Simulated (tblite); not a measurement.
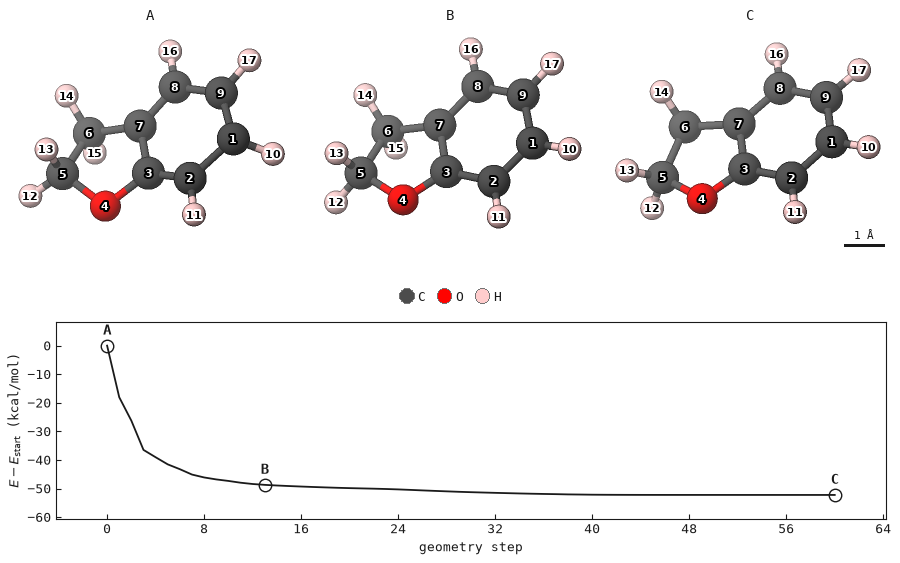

Frames of a relaxation of C$_{8}$H$_{8}$O (charge +1, multiplicity 2), marked on the history of the run. The picture is a ball-and-stick view, seen at a tilt.

Level of theory: GFN2-xTB geometry optimisation, gas phase (tblite 0.8.0). 

### Describe the path.

Over 60 geometry steps the energy falls by 52.2 kcal/mol. H13 moves most after the best rigid fit: 0.80 Å. By element the largest moves are H 0.80 Å, O 0.41 Å, C 0.31 Å. Near-neighbour distances that change, for instance: C1–C2 1.483 → 1.374 Å, C2–C3 1.301 → 1.404 Å, C3–O4 1.394 → 1.309 Å, C1–C9 1.473 → 1.410 Å. Among the angles between lasting bonds that change: C2–C1–C9 108.3° → 121.4°, C9–C1–H10 108.6° → 118.9°, C1–C2–C3 126.0° → 117.2°. From step 0 to 13: H10 moves most (0.48 Å), energy −48.7 kcal/mol. From step 13 to 60: H atoms move most (0.56 Å), energy −3.53 kcal/mol.

| step | E − E(0), kcal/mol |
| --- | --- |
| 0 | 0.00 |
| 1 | -18.05 |
| 2 | -26.26 |
| 3 | -36.48 |
| 4 | -39.05 |
| 5 | -41.54 |
| 6 | -43.24 |
| 7 | -45.11 |
| 8 | -46.12 |
| 9 | -46.81 |
| 10 | -47.34 |
| 13 | -48.72 |
| 15 | -49.13 |
| 18 | -49.61 |
| 21 | -49.96 |
| 23 | -50.16 |
| 26 | -50.65 |
| 28 | -50.99 |
| 31 | -51.40 |
| 34 | -51.72 |
| 36 | -51.90 |
| 39 | -52.10 |
| 42 | -52.20 |
| 44 | -52.22 |
| 47 | -52.23 |
| 49 | -52.24 |
| 52 | -52.24 |
| 55 | -52.24 |
| 57 | -52.24 |
| 60 | -52.24 |

Run time: the GFN2-xTB geometry optimisation behind this (17 atoms in its input) needed 0.39 s on one thread of Arm Neoverse V1, with a peak memory of 0.18 GiB. The host was shared with other jobs.
